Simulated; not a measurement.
Molecular dynamics of HfN$_{4}$H$_{10}$O (part 1 of 4)

- system: HfN$_{4}$H$_{10}$O
- method: RKS PBE/def2-SVP

It belongs to a series of runs on one base structure; here: dynamics from the highest image of the converged band.

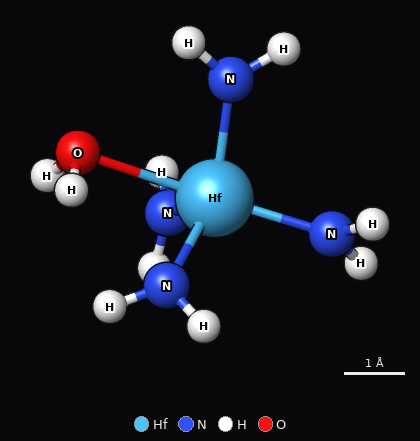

Fig. 1: The structure as given in the input (ball-and-stick view, seen at a tilt). Sticks mark near contacts.

**The input**
```yaml
crystal:
  periodic: [false, false, false]
  atoms:
    - { symbol: Hf, position_ang: [-0.154999, -0.000238, 0.062735] }
    - { symbol: "N", position_ang: [0.00386, -0.181657, 2.165481] }
    - { symbol: H, position_ang: [-0.63261, -0.557475, 2.878939] }
    - { symbol: H, position_ang: [0.922403, -0.103449, 2.618288] }
    - { symbol: "N", position_ang: [1.835063, 0.106126, -0.459587] }
    - { symbol: H, position_ang: [2.429197, -0.619609, -0.875063] }
    - { symbol: H, position_ang: [2.414129, 0.947599, -0.342905] }
    - { symbol: "N", position_ang: [-0.858311, 1.688233, -0.912904] }
    - { symbol: H, position_ang: [-1.732795, 2.183615, -0.706806] }
    - { symbol: H, position_ang: [-0.347957, 2.220729, -1.626166] }
    - { symbol: "N", position_ang: [-0.887417, -1.769337, -0.727485] }
    - { symbol: H, position_ang: [-0.66026, -2.690157, -0.330775] }
    - { symbol: H, position_ang: [-1.38825, -1.924246, -1.609577] }
    - { symbol: O, position_ang: [-2.453231, 0.296058, 0.98735] }
    - { symbol: H, position_ang: [-2.776567, -0.6263, 0.943671] }
    - { symbol: H, position_ang: [-2.161554, 0.420408, 1.915306] }
basis:
  gaussian: { orbitals: def2-SVP }
hamiltonian:
  xc: pbe
md:
  timestep: 0.5
  n_steps: 200
  ensemble: nve
  temperature: 100.0
  initial_velocities: maxwell_boltzmann
  seed: 7959
```

Command:
```bash
dft run input.yaml --threads 4 --pin off --max-ram 5120MiB --backend cpu --events-out ev --progress --plain --runs-dir out
```

**The program's output**
```
Engine: dft, aarch64-unknown-linux-gnu
Functional definition: PBE
  parameter kappa = 0.804
  parameter beta = 0.06672455060314922
  exchange = pbe_x(kappa = kappa, mu = beta*pi^2/3)
  correlation = pbe_c(beta = beta)
1725 factors; their error is unknown
mean field evaluation 1: about -9430.1246 eV, gradient 1.3e2 eV
mean field evaluation 2: about -9267.5748 eV, gradient 2.7e2 eV
mean field evaluation 4: about -9464.6813 eV, gradient 2.4e1 eV
mean field evaluation 8: about -9466.0575 eV, gradient 1.6e-1 eV
mean field evaluation 16: about -9465.9506 eV, gradient 2.3e-3 eV
mean field -9465.95062877 eV, -347.8672693554 hartree, gradient 4.7e-5 eV, S^2 0.000000; 0 other end points of the search recorded, 0 dependent functions left out
the calculation of the forces begins
reference -9465.95072516 eV, -347.8672728977 hartree; 29, 29 occupied and 123, 123 virtual orbitals, 1725 factors
md step     0: t =     0.00 fs  T =   100.0 K  F+E_penalty+E_count = -9465.95062877 eV  E_kin = 0.180964 eV  conserved = -9465.76966477 eV  (30 SCF iters)
these checks for a lower state are left out or cut short: starts, cluster_reference, orbital_swaps, neighbouring_geometries, increment
1725 factors; their error is unknown
mean field -9465.94658081 eV, -347.8671205956 hartree, gradient 1.9e-5 eV, S^2 0.000000; 0 other end points of the search recorded, 0 dependent functions left out
the calculation of the forces begins
reference -9465.94667722 eV, -347.8671241386 hartree; 29, 29 occupied and 123, 123 virtual orbitals, 1725 factors
md step     1: t =     0.50 fs  T =    97.8 K  F+E_penalty+E_count = -9465.94658081 eV  E_kin = 0.177015 eV  conserved = -9465.76956627 eV  (32 SCF iters)
[... from here on the SCF iterations and repeated set-up lines of each step are left out, up to the last step ...]
md step     2: t =     1.00 fs  T =    92.3 K  F+E_penalty+E_count = -9465.93636903 eV  E_kin = 0.167050 eV  conserved = -9465.76931876 eV  (31 SCF iters)
md step     3: t =     1.50 fs  T =    85.5 K  F+E_penalty+E_count = -9465.92383145 eV  E_kin = 0.154804 eV  conserved = -9465.76902708 eV  (31 SCF iters)
md step     4: t =     2.00 fs  T =    79.9 K  F+E_penalty+E_count = -9465.91349552 eV  E_kin = 0.144680 eV  conserved = -9465.76881581 eV  (32 SCF iters)
md step     5: t =     2.50 fs  T =    77.3 K  F+E_penalty+E_count = -9465.90864541 eV  E_kin = 0.139872 eV  conserved = -9465.76877314 eV  (31 SCF iters)
md step     6: t =     3.00 fs  T =    77.9 K  F+E_penalty+E_count = -9465.90995591 eV  E_kin = 0.141046 eV  conserved = -9465.76891001 eV  (32 SCF iters)
md step     7: t =     3.50 fs  T =    80.8 K  F+E_penalty+E_count = -9465.91531537 eV  E_kin = 0.146157 eV  conserved = -9465.76915844 eV  (31 SCF iters)
md step     8: t =     4.00 fs  T =    83.7 K  F+E_penalty+E_count = -9465.92086918 eV  E_kin = 0.151461 eV  conserved = -9465.76940781 eV  (31 SCF iters)
md step     9: t =     4.50 fs  T =    84.6 K  F+E_penalty+E_count = -9465.92273858 eV  E_kin = 0.153184 eV  conserved = -9465.76955439 eV  (33 SCF iters)
md step    10: t =     5.00 fs  T =    82.4 K  F+E_penalty+E_count = -9465.91864855 eV  E_kin = 0.149109 eV  conserved = -9465.76953967 eV  (32 SCF iters)
md step    11: t =     5.50 fs  T =    77.1 K  F+E_penalty+E_count = -9465.90885180 eV  E_kin = 0.139484 eV  conserved = -9465.76936813 eV  (32 SCF iters)
md step    12: t =     6.00 fs  T =    70.2 K  F+E_penalty+E_count = -9465.89605523 eV  E_kin = 0.126950 eV  conserved = -9465.76910551 eV  (32 SCF iters)
md step    13: t =     6.50 fs  T =    63.8 K  F+E_penalty+E_count = -9465.88437639 eV  E_kin = 0.115518 eV  conserved = -9465.76885839 eV  (33 SCF iters)
md step    14: t =     7.00 fs  T =    60.2 K  F+E_penalty+E_count = -9465.87766863 eV  E_kin = 0.108934 eV  conserved = -9465.76873485 eV  (31 SCF iters)
md step    15: t =     7.50 fs  T =    60.3 K  F+E_penalty+E_count = -9465.87784528 eV  E_kin = 0.109050 eV  conserved = -9465.76879526 eV  (31 SCF iters)
md step    16: t =     8.00 fs  T =    63.5 K  F+E_penalty+E_count = -9465.88395703 eV  E_kin = 0.114938 eV  conserved = -9465.76901865 eV  (31 SCF iters)
md step    17: t =     8.50 fs  T =    68.1 K  F+E_penalty+E_count = -9465.89252719 eV  E_kin = 0.123219 eV  conserved = -9465.76930778 eV  (32 SCF iters)
md step    18: t =     9.00 fs  T =    71.6 K  F+E_penalty+E_count = -9465.89905813 eV  E_kin = 0.129524 eV  conserved = -9465.76953421 eV  (34 SCF iters)
md step    19: t =     9.50 fs  T =    72.1 K  F+E_penalty+E_count = -9465.90001542 eV  E_kin = 0.130416 eV  conserved = -9465.76959969 eV  (32 SCF iters)
md step    20: t =    10.00 fs  T =    69.0 K  F+E_penalty+E_count = -9465.89435024 eV  E_kin = 0.124869 eV  conserved = -9465.76948110 eV  (33 SCF iters)
md step    21: t =    10.50 fs  T =    63.3 K  F+E_penalty+E_count = -9465.88386427 eV  E_kin = 0.114626 eV  conserved = -9465.76923862 eV  (33 SCF iters)
md step    22: t =    11.00 fs  T =    57.1 K  F+E_penalty+E_count = -9465.87228881 eV  E_kin = 0.103305 eV  conserved = -9465.76898425 eV  (32 SCF iters)
md step    23: t =    11.50 fs  T =    52.3 K  F+E_penalty+E_count = -9465.86355878 eV  E_kin = 0.094731 eV  conserved = -9465.76882757 eV  (32 SCF iters)
md step    24: t =    12.00 fs  T =    50.4 K  F+E_penalty+E_count = -9465.86011570 eV  E_kin = 0.091289 eV  conserved = -9465.76882627 eV  (31 SCF iters)
md step    25: t =    12.50 fs  T =    51.4 K  F+E_penalty+E_count = -9465.86199863 eV  E_kin = 0.093032 eV  conserved = -9465.76896695 eV  (32 SCF iters)
md step    26: t =    13.00 fs  T =    54.1 K  F+E_penalty+E_count = -9465.86703064 eV  E_kin = 0.097850 eV  conserved = -9465.76918107 eV  (32 SCF iters)
md step    27: t =    13.50 fs  T =    56.6 K  F+E_penalty+E_count = -9465.87187573 eV  E_kin = 0.102496 eV  conserved = -9465.76937946 eV  (33 SCF iters)
md step    28: t =    14.00 fs  T =    57.4 K  F+E_penalty+E_count = -9465.87343677 eV  E_kin = 0.103950 eV  conserved = -9465.76948628 eV  (33 SCF iters)
md step    29: t =    14.50 fs  T =    55.6 K  F+E_penalty+E_count = -9465.87005900 eV  E_kin = 0.100598 eV  conserved = -9465.76946069 eV  (32 SCF iters)
md step    30: t =    15.00 fs  T =    51.3 K  F+E_penalty+E_count = -9465.86217459 eV  E_kin = 0.092866 eV  conserved = -9465.76930867 eV  (32 SCF iters)
md step    31: t =    15.50 fs  T =    45.9 K  F+E_penalty+E_count = -9465.85220187 eV  E_kin = 0.083119 eV  conserved = -9465.76908313 eV  (32 SCF iters)
md step    32: t =    16.00 fs  T =    41.3 K  F+E_penalty+E_count = -9465.84369282 eV  E_kin = 0.074821 eV  conserved = -9465.76887215 eV  (33 SCF iters)
md step    33: t =    16.50 fs  T =    39.3 K  F+E_penalty+E_count = -9465.83994488 eV  E_kin = 0.071177 eV  conserved = -9465.76876764 eV  (33 SCF iters)
md step    34: t =    17.00 fs  T =    40.8 K  F+E_penalty+E_count = -9465.84257917 eV  E_kin = 0.073757 eV  conserved = -9465.76882197 eV  (33 SCF iters)
md step    35: t =    17.50 fs  T =    45.2 K  F+E_penalty+E_count = -9465.85074884 eV  E_kin = 0.081733 eV  conserved = -9465.76901541 eV  (32 SCF iters)
md step    36: t =    18.00 fs  T =    50.9 K  F+E_penalty+E_count = -9465.86145457 eV  E_kin = 0.092194 eV  conserved = -9465.76926069 eV  (32 SCF iters)
md step    37: t =    18.50 fs  T =    56.1 K  F+E_penalty+E_count = -9465.87089077 eV  E_kin = 0.101445 eV  conserved = -9465.76944619 eV  (33 SCF iters)
md step    38: t =    19.00 fs  T =    58.9 K  F+E_penalty+E_count = -9465.87616001 eV  E_kin = 0.106666 eV  conserved = -9465.76949386 eV  (33 SCF iters)
md step    39: t =    19.50 fs  T =    59.2 K  F+E_penalty+E_count = -9465.87648055 eV  E_kin = 0.107085 eV  conserved = -9465.76939549 eV  (34 SCF iters)
md step    40: t =    20.00 fs  T =    57.5 K  F+E_penalty+E_count = -9465.87332763 eV  E_kin = 0.104118 eV  conserved = -9465.76920969 eV  (32 SCF iters)
md step    41: t =    20.50 fs  T =    55.5 K  F+E_penalty+E_count = -9465.86955019 eV  E_kin = 0.100525 eV  conserved = -9465.76902506 eV  (33 SCF iters)
md step    42: t =    21.00 fs  T =    54.8 K  F+E_penalty+E_count = -9465.86800579 eV  E_kin = 0.099089 eV  conserved = -9465.76891720 eV  (33 SCF iters)
md step    43: t =    21.50 fs  T =    56.1 K  F+E_penalty+E_count = -9465.87037835 eV  E_kin = 0.101457 eV  conserved = -9465.76892089 eV  (32 SCF iters)
md step    44: t =    22.00 fs  T =    59.5 K  F+E_penalty+E_count = -9465.87662010 eV  E_kin = 0.107595 eV  conserved = -9465.76902492 eV  (32 SCF iters)
md step    45: t =    22.50 fs  T =    64.1 K  F+E_penalty+E_count = -9465.88511013 eV  E_kin = 0.115926 eV  conserved = -9465.76918463 eV  (32 SCF iters)
md step    46: t =    23.00 fs  T =    68.5 K  F+E_penalty+E_count = -9465.89335106 eV  E_kin = 0.124011 eV  conserved = -9465.76934054 eV  (33 SCF iters)
md step    47: t =    23.50 fs  T =    71.5 K  F+E_penalty+E_count = -9465.89890885 eV  E_kin = 0.129472 eV  conserved = -9465.76943718 eV  (33 SCF iters)
md step    48: t =    24.00 fs  T =    72.3 K  F+E_penalty+E_count = -9465.90029252 eV  E_kin = 0.130854 eV  conserved = -9465.76943881 eV  (32 SCF iters)
md step    49: t =    24.50 fs  T =    70.8 K  F+E_penalty+E_count = -9465.89751552 eV  E_kin = 0.128175 eV  conserved = -9465.76934083 eV  (33 SCF iters)
md step    50: t =    25.00 fs  T =    68.0 K  F+E_penalty+E_count = -9465.89215157 eV  E_kin = 0.122975 eV  conserved = -9465.76917607 eV  (32 SCF iters)
md step    51: t =    25.50 fs  T =    65.1 K  F+E_penalty+E_count = -9465.88680419 eV  E_kin = 0.117796 eV  conserved = -9465.76900818 eV  (32 SCF iters)
md step    52: t =    26.00 fs  T =    63.7 K  F+E_penalty+E_count = -9465.88410539 eV  E_kin = 0.115197 eV  conserved = -9465.76890851 eV  (32 SCF iters)
md step    53: t =    26.50 fs  T =    64.5 K  F+E_penalty+E_count = -9465.88561130 eV  E_kin = 0.116689 eV  conserved = -9465.76892271 eV  (32 SCF iters)
md step    54: t =    27.00 fs  T =    67.5 K  F+E_penalty+E_count = -9465.89111642 eV  E_kin = 0.122074 eV  conserved = -9465.76904235 eV  (31 SCF iters)
md step    55: t =    27.50 fs  T =    71.6 K  F+E_penalty+E_count = -9465.89878302 eV  E_kin = 0.129574 eV  conserved = -9465.76920895 eV  (32 SCF iters)
md step    56: t =    28.00 fs  T =    75.5 K  F+E_penalty+E_count = -9465.90603256 eV  E_kin = 0.136686 eV  conserved = -9465.76934675 eV  (32 SCF iters)
md step    57: t =    28.50 fs  T =    78.1 K  F+E_penalty+E_count = -9465.91070444 eV  E_kin = 0.141302 eV  conserved = -9465.76940292 eV  (31 SCF iters)
md step    58: t =    29.00 fs  T =    78.8 K  F+E_penalty+E_count = -9465.91188126 eV  E_kin = 0.142514 eV  conserved = -9465.76936724 eV  (32 SCF iters)
md step    59: t =    29.50 fs  T =    77.8 K  F+E_penalty+E_count = -9465.91007305 eV  E_kin = 0.140808 eV  conserved = -9465.76926496 eV  (32 SCF iters)
md step    60: t =    30.00 fs  T =    76.1 K  F+E_penalty+E_count = -9465.90684304 eV  E_kin = 0.137704 eV  conserved = -9465.76913875 eV  (32 SCF iters)
md step    61: t =    30.50 fs  T =    74.7 K  F+E_penalty+E_count = -9465.90414137 eV  E_kin = 0.135107 eV  conserved = -9465.76903402 eV  (33 SCF iters)
md step    62: t =    31.00 fs  T =    74.4 K  F+E_penalty+E_count = -9465.90358752 eV  E_kin = 0.134600 eV  conserved = -9465.76898766 eV  (31 SCF iters)
md step    63: t =    31.50 fs  T =    75.6 K  F+E_penalty+E_count = -9465.90588780 eV  E_kin = 0.136870 eV  conserved = -9465.76901785 eV  (31 SCF iters)
md step    64: t =    32.00 fs  T =    78.2 K  F+E_penalty+E_count = -9465.91055586 eV  E_kin = 0.141440 eV  conserved = -9465.76911589 eV  (31 SCF iters)
md step    65: t =    32.50 fs  T =    81.1 K  F+E_penalty+E_count = -9465.91605429 eV  E_kin = 0.146807 eV  conserved = -9465.76924750 eV  (33 SCF iters)
md step    66: t =    33.00 fs  T =    83.4 K  F+E_penalty+E_count = -9465.92033279 eV  E_kin = 0.150968 eV  conserved = -9465.76936464 eV  (32 SCF iters)
md step    67: t =    33.50 fs  T =    84.1 K  F+E_penalty+E_count = -9465.92158010 eV  E_kin = 0.152157 eV  conserved = -9465.76942262 eV  (32 SCF iters)
md step    68: t =    34.00 fs  T =    82.6 K  F+E_penalty+E_count = -9465.91892103 eV  E_kin = 0.149525 eV  conserved = -9465.76939646 eV  (33 SCF iters)
md step    69: t =    34.50 fs  T =    79.3 K  F+E_penalty+E_count = -9465.91280191 eV  E_kin = 0.143511 eV  conserved = -9465.76929120 eV  (33 SCF iters)
md step    70: t =    35.00 fs  T =    75.0 K  F+E_penalty+E_count = -9465.90489772 eV  E_kin = 0.135754 eV  conserved = -9465.76914416 eV  (32 SCF iters)
md step    71: t =    35.50 fs  T =    71.0 K  F+E_penalty+E_count = -9465.89752480 eV  E_kin = 0.128513 eV  conserved = -9465.76901214 eV  (31 SCF iters)
md step    72: t =    36.00 fs  T =    68.4 K  F+E_penalty+E_count = -9465.89275722 eV  E_kin = 0.123809 eV  conserved = -9465.76894781 eV  (31 SCF iters)
md step    73: t =    36.50 fs  T =    67.8 K  F+E_penalty+E_count = -9465.89161407 eV  E_kin = 0.122639 eV  conserved = -9465.76897501 eV  (32 SCF iters)
md step    74: t =    37.00 fs  T =    68.9 K  F+E_penalty+E_count = -9465.89368897 eV  E_kin = 0.124611 eV  conserved = -9465.76907844 eV  (33 SCF iters)
md step    75: t =    37.50 fs  T =    70.8 K  F+E_penalty+E_count = -9465.89737903 eV  E_kin = 0.128166 eV  conserved = -9465.76921302 eV  (33 SCF iters)
md step    76: t =    38.00 fs  T =    72.5 K  F+E_penalty+E_count = -9465.90058103 eV  E_kin = 0.131257 eV  conserved = -9465.76932385 eV  (32 SCF iters)
md step    77: t =    38.50 fs  T =    73.0 K  F+E_penalty+E_count = -9465.90155199 eV  E_kin = 0.132186 eV  conserved = -9465.76936598 eV  (32 SCF iters)
md step    78: t =    39.00 fs  T =    72.0 K  F+E_penalty+E_count = -9465.89961779 eV  E_kin = 0.130298 eV  conserved = -9465.76931986 eV  (32 SCF iters)
md step    79: t =    39.50 fs  T =    69.8 K  F+E_penalty+E_count = -9465.89547876 eV  E_kin = 0.126278 eV  conserved = -9465.76920077 eV  (32 SCF iters)
md step    80: t =    40.00 fs  T =    67.4 K  F+E_penalty+E_count = -9465.89097081 eV  E_kin = 0.121915 eV  conserved = -9465.76905575 eV  (33 SCF iters)
md step    81: t =    40.50 fs  T =    66.0 K  F+E_penalty+E_count = -9465.88833745 eV  E_kin = 0.119393 eV  conserved = -9465.76894458 eV  (32 SCF iters)
md step    82: t =    41.00 fs  T =    66.5 K  F+E_penalty+E_count = -9465.88930349 eV  E_kin = 0.120390 eV  conserved = -9465.76891340 eV  (33 SCF iters)
md step    83: t =    41.50 fs  T =    69.3 K  F+E_penalty+E_count = -9465.89435720 eV  E_kin = 0.125382 eV  conserved = -9465.76897478 eV  (32 SCF iters)
md step    84: t =    42.00 fs  T =    73.7 K  F+E_penalty+E_count = -9465.90254605 eV  E_kin = 0.133441 eV  conserved = -9465.76910515 eV  (32 SCF iters)
md step    85: t =    42.50 fs  T =    78.8 K  F+E_penalty+E_count = -9465.91183704 eV  E_kin = 0.142580 eV  conserved = -9465.76925664 eV  (33 SCF iters)
md step    86: t =    43.00 fs  T =    83.2 K  F+E_penalty+E_count = -9465.91986286 eV  E_kin = 0.150487 eV  conserved = -9465.76937568 eV  (33 SCF iters)
md step    87: t =    43.50 fs  T =    85.8 K  F+E_penalty+E_count = -9465.92476969 eV  E_kin = 0.155351 eV  conserved = -9465.76941898 eV  (32 SCF iters)
md step    88: t =    44.00 fs  T =    86.5 K  F+E_penalty+E_count = -9465.92589599 eV  E_kin = 0.156528 eV  conserved = -9465.76936806 eV  (32 SCF iters)
md step    89: t =    44.50 fs  T =    85.6 K  F+E_penalty+E_count = -9465.92405696 eV  E_kin = 0.154819 eV  conserved = -9465.76923793 eV  (33 SCF iters)
md step    90: t =    45.00 fs  T =    84.1 K  F+E_penalty+E_count = -9465.92129633 eV  E_kin = 0.152219 eV  conserved = -9465.76907750 eV  (32 SCF iters)
md step    91: t =    45.50 fs  T =    83.5 K  F+E_penalty+E_count = -9465.92011261 eV  E_kin = 0.151157 eV  conserved = -9465.76895521 eV  (32 SCF iters)
md step    92: t =    46.00 fs  T =    84.8 K  F+E_penalty+E_count = -9465.92239448 eV  E_kin = 0.153464 eV  conserved = -9465.76893065 eV  (32 SCF iters)
md step    93: t =    46.50 fs  T =    88.1 K  F+E_penalty+E_count = -9465.92850868 eV  E_kin = 0.159486 eV  conserved = -9465.76902287 eV  (31 SCF iters)
md step    94: t =    47.00 fs  T =    92.7 K  F+E_penalty+E_count = -9465.93701707 eV  E_kin = 0.167822 eV  conserved = -9465.76919519 eV  (31 SCF iters)
md step    95: t =    47.50 fs  T =    97.2 K  F+E_penalty+E_count = -9465.94525023 eV  E_kin = 0.175882 eV  conserved = -9465.76936822 eV  (31 SCF iters)
md step    96: t =    48.00 fs  T =   100.1 K  F+E_penalty+E_count = -9465.95052818 eV  E_kin = 0.181069 eV  conserved = -9465.76945888 eV  (31 SCF iters)
md step    97: t =    48.50 fs  T =   100.6 K  F+E_penalty+E_count = -9465.95143735 eV  E_kin = 0.182014 eV  conserved = -9465.76942289 eV  (32 SCF iters)
md step    98: t =    49.00 fs  T =    99.0 K  F+E_penalty+E_count = -9465.94851491 eV  E_kin = 0.179238 eV  conserved = -9465.76927671 eV  (31 SCF iters)
md step    99: t =    49.50 fs  T =    96.7 K  F+E_penalty+E_count = -9465.94400488 eV  E_kin = 0.174918 eV  conserved = -9465.76908693 eV  (32 SCF iters)
md step   100: t =    50.00 fs  T =    95.0 K  F+E_penalty+E_count = -9465.94084044 eV  E_kin = 0.171905 eV  conserved = -9465.76893568 eV  (32 SCF iters)
md step   101: t =    50.50 fs  T =    95.3 K  F+E_penalty+E_count = -9465.94137450 eV  E_kin = 0.172491 eV  conserved = -9465.76888307 eV  (31 SCF iters)
md step   102: t =    51.00 fs  T =    98.1 K  F+E_penalty+E_count = -9465.94643574 eV  E_kin = 0.177490 eV  conserved = -9465.76894531 eV  (32 SCF iters)
md step   103: t =    51.50 fs  T =   102.8 K  F+E_penalty+E_count = -9465.95505859 eV  E_kin = 0.185963 eV  conserved = -9465.76909515 eV  (34 SCF iters)
md step   104: t =    52.00 fs  T =   108.1 K  F+E_penalty+E_count = -9465.96490214 eV  E_kin = 0.195626 eV  conserved = -9465.76927631 eV  (32 SCF iters)
md step   105: t =    52.50 fs  T =   112.6 K  F+E_penalty+E_count = -9465.97313389 eV  E_kin = 0.203710 eV  conserved = -9465.76942373 eV  (33 SCF iters)
md step   106: t =    53.00 fs  T =   114.9 K  F+E_penalty+E_count = -9465.97746098 eV  E_kin = 0.207979 eV  conserved = -9465.76948240 eV  (33 SCF iters)
md step   107: t =    53.50 fs  T =   114.7 K  F+E_penalty+E_count = -9465.97699949 eV  E_kin = 0.207575 eV  conserved = -9465.76942476 eV  (33 SCF iters)
```

Cost: the PBE/def2-SVP dynamics run behind this (16 atoms in its input) took 7.8 min on 4 threads of Arm Neoverse V1, with a peak memory of 0.22 GiB. The host was shared, so the time is rough. The program was a development build.
